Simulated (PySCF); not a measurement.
## Run report: CH5FSSi, excited-state calculation

CH5FSSi, computed with TDA PBE0/Sadlej pVTZ, vertical, gas phase, core orbitals frozen in the response (PySCF 2.14.0).

The geometry comes from this level: GFN2-xTB. It belongs to a series of runs on one base structure; here: PBE0/Sadlej pVTZ; 3 states, TDA; grid level 4; conv 1e-07.

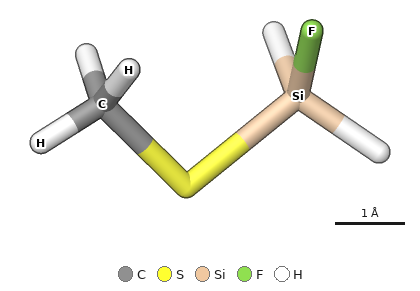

**Figure 1.** The input geometry (stick view, seen at a tilt). Bond lengths as drawn: C–H 1.08 to 1.09 Å, C–S 1.83 Å, F–Si 1.61 Å, H–Si 1.44 to 1.45 Å and S–Si 2.13 Å.

## Results in brief

| quantity | value |
| --- | --- |
| outcome | converged |
| total energy | −828.354314 hartree |
| HOMO | −7.18 eV |
| LUMO | −0.47 eV |
| dipole moment | 1.17 D |
| mean polarisability | 60.59 a.u. |
| lowest excitation | 5.41 eV |
| hardware | 1 CPU thread, shared host |
| wall time | 14 s |
| peak memory | 0.63 GiB |

Settings chosen away from the usual ones: PBE0/Sadlej pVTZ; 3 states, TDA; grid level 4; conv 1e-07.

## Input file
```
{"job": {"kind": "uv", "xc": "PBE0", "basis": "Sadlej pVTZ", "nstates": 3, "ntriplets": 0, "tda": true, "scf": {"conv": 1e-07}, "grid": 4}, "charge": 0, "multiplicity": 1}
C      1.513656    -0.032346     0.143634
S      0.291420    -1.141936    -0.634632
Si    -1.505092    -0.098037    -0.149541
F     -1.295503     1.451383    -0.533089
H      2.490220    -0.465858    -0.041819
H      1.450134     0.951329    -0.310146
H      1.330060     0.025417     1.211784
H     -1.714325    -0.061498     1.285237
H     -2.547008    -0.622460    -0.996608
```

The first line tells a small driver script what to run in PySCF; the rest is the geometry in Å.

Launch command:
```bash
OMP_NUM_THREADS=1 python <driver script> task.json out
```

## What the program printed
```
final grid: 193592 points
cycle   1  E = -828.2982838902  dE =  1.898e-01  |g| = 5.445e-01  |ddm| = 7.806e+00
cycle   2  E = -828.2257722143  dE =  7.251e-02  |g| = 8.616e-01  |ddm| = 1.738e+00
cycle   3  E = -828.3534430208  dE = -1.277e-01  |g| = 5.886e-02  |ddm| = 8.559e-01
cycle   4  E = -828.3540665690  dE = -6.235e-04  |g| = 3.015e-02  |ddm| = 1.463e-01
cycle   5  E = -828.3543067977  dE = -2.402e-04  |g| = 4.751e-03  |ddm| = 4.933e-02
cycle   6  E = -828.3543136613  dE = -6.864e-06  |g| = 9.893e-04  |ddm| = 1.357e-02
cycle   7  E = -828.3543139698  dE = -3.085e-07  |g| = 2.611e-04  |ddm| = 2.214e-03
cycle   8  E = -828.3543139883  dE = -1.843e-08  |g| = 9.255e-05  |ddm| = 5.728e-04
converged SCF energy = -828.3543139883

Static polarisability (au): isotropic 60.587, principal 50.987 58.371 72.404

Singlet excitations
state   eV       nm        f      main configurations
  1   5.4094    229.2   0.00693   H->L 0.91
  2   6.0768    204.0   0.03290   H->L+1 0.91
  3   6.3372    195.6   0.02124   H->L+2 0.62, H->L+3 0.23
```

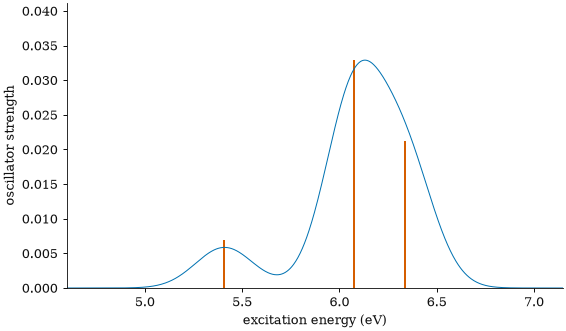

**Figure 2.** Computed excitations as sticks (degenerate states added up, dark ones marked on the axis), with a Gaussian envelope of 0.35 eV full width at half maximum, scaled to the tallest. Of the 3 states the lowest lies at 5.41 eV (f = 0.007); the strongest line is at 6.08 eV, or 204 nm (f = 0.033).

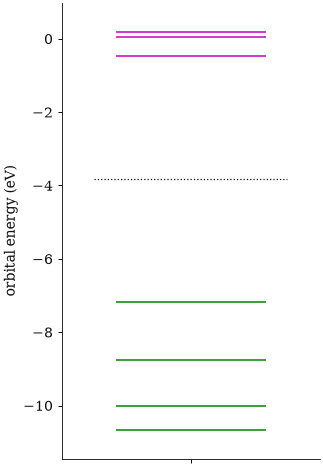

**Figure 3.** Orbital energies near the frontier; the dotted line parts filled from empty levels, and levels within 0.02 eV of each other stand side by side. Highest filled −7.18 eV, lowest empty −0.47 eV, 6.71 eV apart.

Hardware: one thread of Arm Neoverse V2. The machine was shared with other jobs.
